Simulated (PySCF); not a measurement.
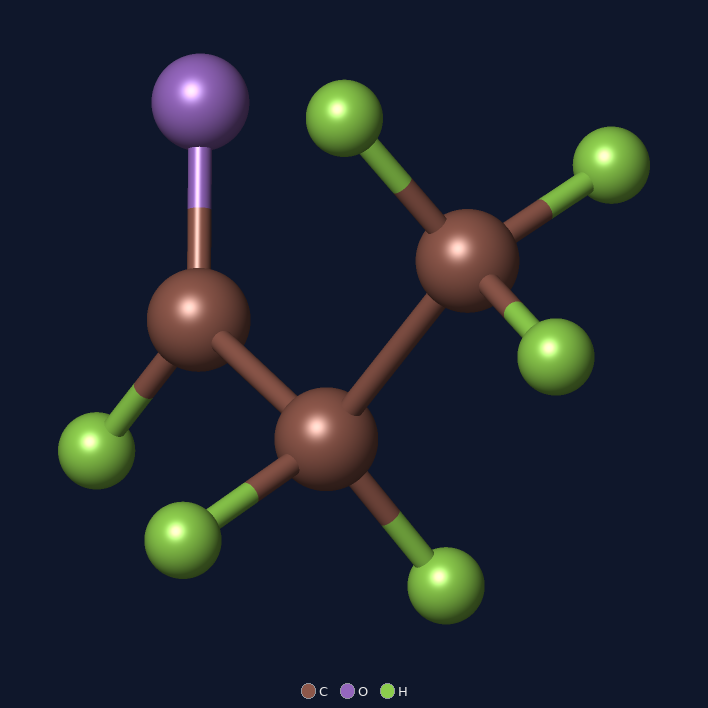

Figure drawn from computed geometries.

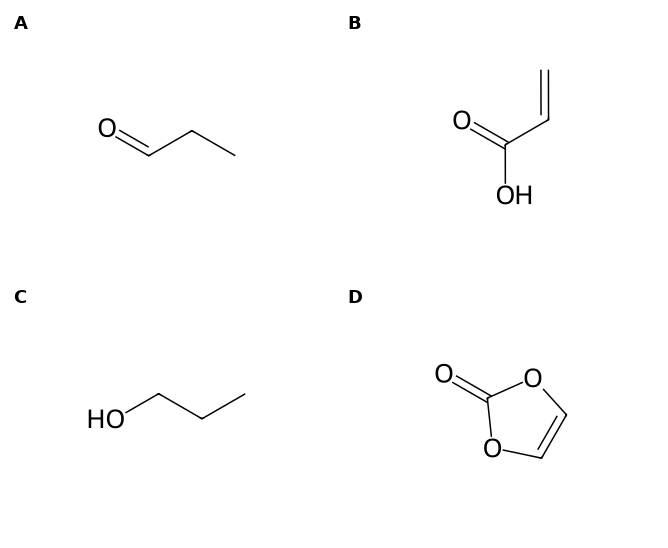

> Which structural formula matches the 3D model?

A, `CCC=O`.

Timing: 4 timed runs behind this (inputs of 8 to 12 atoms) took 14 to 38 s of wall time each, on one thread of Arm Neoverse V1. The hosts were shared, so the times are rough.
